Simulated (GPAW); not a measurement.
## Run report: PO, calculation of the molecule and its ions (part 1 of 2)

- system: PO (Phosphorus monoxide), multiplicity 2
- method: revPBE/dzp, UKS, scalar-relativistic datasets (GPAW 26.7.0)

The geometry comes from this level: GFN2-xTB.

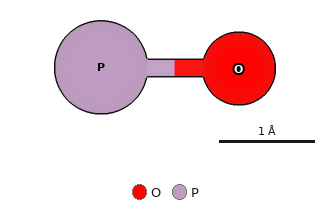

Figure 1. The input geometry (ball-and-stick view, seen on its broad side).

### Input file (calc.py)
```python
from ase.io import read
from gpaw import GPAW

# Structure
atoms = read('op.xyz')
atoms.center(vacuum=4.5)

energies = {}
for name, charge, unpaired in [('neutral', 0, 1), ('oxidised', 1, 0)]:
    atoms.set_initial_magnetic_moments([unpaired / len(atoms)] * len(atoms))
    dft = GPAW(mode='lcao',
               occupations={'name': 'fermi-dirac', 'width': 0.01, 'fixmagmom': unpaired > 0},
               basis='dzp',
               symmetry='off',
               h=0.22,
               maxiter=100,
               charge=charge,
               xc='revPBE',
               txt='-')
    atoms.calc = dft
    energies[name] = atoms.get_potential_energy()
    print(f'{name:10} {energies[name]:12.5f} eV')

ip = energies['oxidised'] - energies['neutral']
print(f'Vertical IP: {ip:.3f} eV')
```

### File op.xyz
```
2

O      0.000000     0.000000     0.000000
P      0.000000     0.000000     1.455090
```

Run on 1 thread of Arm Neoverse V1, 24 GiB of memory available, shared host.

Command:
```bash
python calc.py
```

### Output
```
__  _  _
 | _ |_)|_||  |
 |__||  | ||/\| - 26.7.0

units:  Angstrom and eV
cores:  1
OpenMP: False

Versions:
  Python: 3.12.14
  ASE:    3.29.0
  Numpy:  2.5.5
  Scipy:  1.18.1
  Libxc:  7.0.0

        _gpaw.cpython-312-aarch64-linux-gnu.so

Input parameters:
  mode=LCAO(),
  basis={'default': 'dzp'},
  charge=0.0,
  h=0.22,
  maxiter=100,
  occupations=Occupations(name='fermi-dirac', width=0.01, fixmagmom=True),
  symmetry=Symmetry(point_group=False, time_reversal=False),
  xc=XC(name='revPBE')
       .---------------------.
      /|                     |
     / |                     |
    /  |                     |
   /   |                     |
  /    |                     |
 *     |                     |
 |     |                     |
 |     |                     |
 |     |       P             |
 |     |       O             |
 |     |                     |
 |     |                     |
 |     .---------------------.
 |    /                     /
 |   /                     /
 |  /                     /
 | /                     /
 |/                     /
 *---------------------*

Atoms  # Å, Bohr magnetons
|   | symbol |        x |        y |        z |    initial magnetic moments |
|---|--------|----------|----------|----------|-----------------------------|
| 0 |      O | 4.500000 | 4.500000 | 4.500000 | ( 0.0000,  0.0000,  0.5000) |
| 1 |      P | 4.500000 | 4.500000 | 5.955090 | ( 0.0000,  0.0000,  0.5000) |

Unit cell  # Å
| periodic |        x |        y |         z |   lengths |    angles |
|----------|----------|----------|-----------|-----------|-----------|
|       no | 9.000000 | 0.000000 |  0.000000 |  9.000000 | 90.000000 |
|       no | 0.000000 | 9.000000 |  0.000000 |  9.000000 | 90.000000 |
|       no | 0.000000 | 0.000000 | 10.455090 | 10.455090 | 90.000000 |

Number of symmetries: 1
Symmetry operations  # r_c * U_cc + t_c -> r_c
|   | kind |            matrix            |
|---|------|------------------------------|
| 0 |  E   |  1, 0, 0,  0, 1, 0,  0, 0, 1 |

BZ-sampling:
  Number of BZ points: 1
  Number of IBZ points: 1

  Monkhorst-Pack size: [1, 1, 1]
  Monkhorst-Pack shift: [0, 0, 0]

K-points  # in reciprocal-cell coordinates
|   |                                coordinates |     weight |
|---|--------------------------------------------|------------|
| 0 | (  0.00000000,   0.00000000,   0.00000000) | 1.00000000 |

basis functions: 26
Spin-components: 2 (collinear spins)
Bands:           8
Projectors:      10
Spin-degeneracy: 1
Datatype:        <class 'float'>

  Storage: CPU
  Wave functions: 3_328 bytes (3_328 per core)

Parallelization:
  kpt:    1
  domain: 1
  band:   1

Density:
  Valence electrons: 11.0
  Components: 2
  Grid points: [40 40 48]
  Charge: 0.0  # |e|

Potential:
  Grid points: [40 40 48]

species:
  O:
    name:    Oxygen
    Z:       8.0
    valence: 6
    core:    2
    charge:  0.0  # [|e|]
    file:    O.revPBE.gz
    compensation charges:
      type: gauss
      rc: 0.21  # [Å]
      lmax: 2
    cutoffs:
      filter: 1.17  # [Å]
      core: 0.83  # [Å]
    projectors
    | kind |    occ | energy [eV] | rcut [Å] |
    |------|--------|-------------|----------|
    |   2s |  2.000 |     -23.998 |    0.688 |
    |   2p |  4.000 |      -8.969 |    0.598 |
    |    s |        |       3.214 |    0.688 |
    |    p |        |      18.243 |    0.598 |
    |    d |        |       0.000 |    0.619 |

    LCAO basis set for O:
      Name: dzp
      File: O.dzp.basis.gz
      Number of radial functions: 5
      Number of spherical harmonics: 13
        l=0, rc=4.3438 Bohr: 2s-sz confined orbital
        l=1, rc=5.3906 Bohr: 2p-sz confined orbital
        l=0, rc=2.2969 Bohr: 2s-dz split-valence wave
        l=1, rc=2.8906 Bohr: 2p-dz split-valence wave
        l=2, rc=5.3906 Bohr: d-type Gaussian polarization
      Number of RI-basis functions 0

  P:
    name:    Phosphorus
    Z:       15.0
    valence: 5
    core:    10
    charge:  0.0  # [|e|]
    file:    P.revPBE.gz
    compensation charges:
      type: gauss
      rc: 0.30  # [Å]
      lmax: 2
    cutoffs:
      filter: 1.69  # [Å]
      core: 1.81  # [Å]
    projectors
    | kind |    occ | energy [eV] | rcut [Å] |
    |------|--------|-------------|----------|
    |   3s |  2.000 |     -13.940 |    0.953 |
    |   3p |  3.000 |      -5.481 |    0.953 |
    |    s |        |      13.271 |    0.953 |
    |    p |        |      21.731 |    0.953 |
    |    d |        |       0.000 |    0.953 |

    LCAO basis set for P:
      Name: dzp
      File: P.dzp.basis.gz
      Number of radial functions: 5
      Number of spherical harmonics: 13
        l=0, rc=6.0938 Bohr: 3s-sz confined orbital
        l=1, rc=7.7031 Bohr: 3p-sz confined orbital
        l=0, rc=3.4375 Bohr: 3s-dz split-valence wave
        l=1, rc=4.4688 Bohr: 3p-dz split-valence wave
        l=2, rc=7.7031 Bohr: d-type Gaussian polarization
      Number of RI-basis functions 0

Reference energy: -11347.998412  # eV

eigensolver:
  <gpaw.new.lcao.eigensolver.LCAOEigensolver object at 0xe1749833dd90>
density mixing:
  MSR1-Mixer
  Pratt-step length: 0.05
  Maximum mixing coefficient: 0.75
  Old densities: 10
  SVD Regularization: 0.005
  Good broyden scale: 1.0
  Trust region scale: 1.0
  Backstep threshold: 4.0
  History deletion threshold: 6.0
  Fourier metric: weight=20.0, sigma=0.015

occupation numbers:
  Fixed magnetic moment: 1.000
  Fermi-Dirac:
    width: 0.0100  # eV

FastPoissonSolver using
    Stencil: 6*3+1=19 point O(h^6) finite-difference Laplacian
    FFT axes: []
    FST axes: [np.int64(0), np.int64(1), np.int64(2)]

xc functional:
  name: revPBE with 2 nearest neighbor stencil
interpolation: tri-quintic # 5. degree polynomial

       .---------------------.
      /|                     |
     / |                     |
    /  |                     |
   /   |                     |
  /    |                     |
 *     |                     |
 |     |                     |
 |     |                     |
 |     |       P             |
 |     |       O             |
 |     |                     |
 |     |                     |
 |     .---------------------.
 |    /                     /
 |   /                     /
 |  /                     /
 | /                     /
 |/                     /
 *---------------------*

Atoms  # Å, Bohr magnetons
|   | symbol |        x |        y |        z |    initial magnetic moments |
|---|--------|----------|----------|----------|-----------------------------|
| 0 |      O | 4.500000 | 4.500000 | 4.500000 | ( 0.0000,  0.0000,  0.5000) |
| 1 |      P | 4.500000 | 4.500000 | 5.955090 | ( 0.0000,  0.0000,  0.5000) |

Unit cell  # Å
| periodic |        x |        y |         z |   lengths |    angles |
|----------|----------|----------|-----------|-----------|-----------|
|       no | 9.000000 | 0.000000 |  0.000000 |  9.000000 | 90.000000 |
|       no | 0.000000 | 9.000000 |  0.000000 |  9.000000 | 90.000000 |
|       no | 0.000000 | 0.000000 | 10.455090 | 10.455090 | 90.000000 |

Number of symmetries: 1
Symmetry operations  # r_c * U_cc + t_c -> r_c
|   | kind |            matrix            |
|---|------|------------------------------|
| 0 |  E   |  1, 0, 0,  0, 1, 0,  0, 0, 1 |

BZ-sampling:
  Number of BZ points: 1
  Number of IBZ points: 1

  Monkhorst-Pack size: [1, 1, 1]
  Monkhorst-Pack shift: [0, 0, 0]

K-points  # in reciprocal-cell coordinates
|   |                                coordinates |     weight |
|---|--------------------------------------------|------------|
| 0 | (  0.00000000,   0.00000000,   0.00000000) | 1.00000000 |

basis functions: 26
Spin-components: 2 (collinear spins)
Bands:           8
Projectors:      10
Spin-degeneracy: 1
Datatype:        <class 'float'>

  Storage: CPU
  Wave functions: 3_328 bytes (3_328 per core)

Parallelization:
  kpt:    1
  domain: 1
  band:   1

Density:
  Valence electrons: 11.0
  Components: 2
  Grid points: [40 40 48]
  Charge: 0.0  # |e|

Potential:
  Grid points: [40 40 48]

species:
  O:
    name:    Oxygen
    Z:       8.0
    valence: 6
    core:    2
    charge:  0.0  # [|e|]
    file:    O.revPBE.gz
    compensation charges:
      type: gauss
      rc: 0.21  # [Å]
      lmax: 2
    cutoffs:
      filter: 1.17  # [Å]
      core: 0.83  # [Å]
    projectors
    | kind |    occ | energy [eV] | rcut [Å] |
    |------|--------|-------------|----------|
    |   2s |  2.000 |     -23.998 |    0.688 |
    |   2p |  4.000 |      -8.969 |    0.598 |
    |    s |        |       3.214 |    0.688 |
    |    p |        |      18.243 |    0.598 |
    |    d |        |       0.000 |    0.619 |

    LCAO basis set for O:
      Name: dzp
      File: O.dzp.basis.gz
      Number of radial functions: 5
      Number of spherical harmonics: 13
        l=0, rc=4.3438 Bohr: 2s-sz confined orbital
        l=1, rc=5.3906 Bohr: 2p-sz confined orbital
        l=0, rc=2.2969 Bohr: 2s-dz split-valence wave
        l=1, rc=2.8906 Bohr: 2p-dz split-valence wave
        l=2, rc=5.3906 Bohr: d-type Gaussian polarization
      Number of RI-basis functions 0

  P:
    name:    Phosphorus
    Z:       15.0
    valence: 5
    core:    10
    charge:  0.0  # [|e|]
    file:    P.revPBE.gz
    compensation charges:
      type: gauss
      rc: 0.30  # [Å]
      lmax: 2
    cutoffs:
      filter: 1.69  # [Å]
      core: 1.81  # [Å]
    projectors
    | kind |    occ | energy [eV] | rcut [Å] |
    |------|--------|-------------|----------|
    |   3s |  2.000 |     -13.940 |    0.953 |
    |   3p |  3.000 |      -5.481 |    0.953 |
    |    s |        |      13.271 |    0.953 |
    |    p |        |      21.731 |    0.953 |
    |    d |        |       0.000 |    0.953 |

    LCAO basis set for P:
      Name: dzp
      File: P.dzp.basis.gz
      Number of radial functions: 5
      Number of spherical harmonics: 13
        l=0, rc=6.0938 Bohr: 3s-sz confined orbital
        l=1, rc=7.7031 Bohr: 3p-sz confined orbital
        l=0, rc=3.4375 Bohr: 3s-dz split-valence wave
        l=1, rc=4.4688 Bohr: 3p-dz split-valence wave
        l=2, rc=7.7031 Bohr: d-type Gaussian polarization
      Number of RI-basis functions 0

Reference energy: -11347.998412  # eV

eigensolver:
  <gpaw.new.lcao.eigensolver.LCAOEigensolver object at 0xe17492aa4110>
density mixing:
  MSR1-Mixer
  Pratt-step length: 0.05
  Maximum mixing coefficient: 0.75
  Old densities: 10
  SVD Regularization: 0.005
  Good broyden scale: 1.0
  Trust region scale: 1.0
  Backstep threshold: 4.0
  History deletion threshold: 6.0
  Fourier metric: weight=20.0, sigma=0.015

occupation numbers:
  Fixed magnetic moment: 1.000
  Fermi-Dirac:
    width: 0.0100  # eV

FastPoissonSolver using
    Stencil: 6*3+1=19 point O(h^6) finite-difference Laplacian
    FFT axes: []
    FST axes: [np.int64(0), np.int64(1), np.int64(2)]

xc functional:
  name: revPBE with 2 nearest neighbor stencil
interpolation: tri-quintic # 5. degree polynomial

Initialization done in: 1.713 s

convergence criteria:
- Maximum [total energy] change in last 3 cyles: 0.0005 eV / valence electron
- Maximum integral of absolute [dens]ity change: 0.0001 electrons / valence electron
- Maximum integral of absolute [eigenst]ate change: 4e-08 eV^2 / valence electron
maximum number of iterations: 100

SCF iterations
|iter     |     time |      energy | eigst |  dens |  magmom |
|---------|----------|-------------|-------|-------|---------|
|iter:   1| 00:00:02 |   -9.621152 |      c|       |  +0.9983|
|iter:   2| 00:00:02 |   -9.196243 |      c| -0.66 |  +0.9984|
|iter:   3| 00:00:02 |   -8.495013 |      c| -0.72 |  +0.9991|
|iter:   4| 00:00:03 |   -8.489673 |      c| -1.17 |  +0.9994|
|iter:   5| 00:00:03 |   -8.507494 |      c| -1.33 |  +1.0000|
|iter:   6| 00:00:03 |   -8.505992 |      c| -2.08 |  +1.0000|
|iter:   7| 00:00:04 |   -8.506165c|      c| -2.47 |  +1.0000|
|iter:   8| 00:00:04 |   -8.506204c|      c| -2.92 |  +1.0000|
|iter:   9| 00:00:04 |   -8.506206c|      c| -3.43 |  +1.0000|
|iter:  10| 00:00:05 |   -8.506206c|      c| -4.16c|  +1.0000|

Converged in 10 steps
SCF loop duration: 3.139 s (0.314 s/step)
Energy contributions relative to reference atoms: (reference = -11347.998412)

Energy contributions:
  Kinetic:          20.061155
  Coulomb:         -18.516944
  Zero:              0.503033
  External:          0.000000
  Xc:              -10.546519
  Entropy:          -0.013863
  Spinorbit:         0.000000
  ----------------------------
  Free energy:      -8.513138
  Extrapolated:     -8.506206
```

Run time: the GPAW run behind this (2 atoms in its input) took 8.7 s of wall time on one thread of Arm Neoverse V1. The machine was shared with other jobs, which can slow a run.
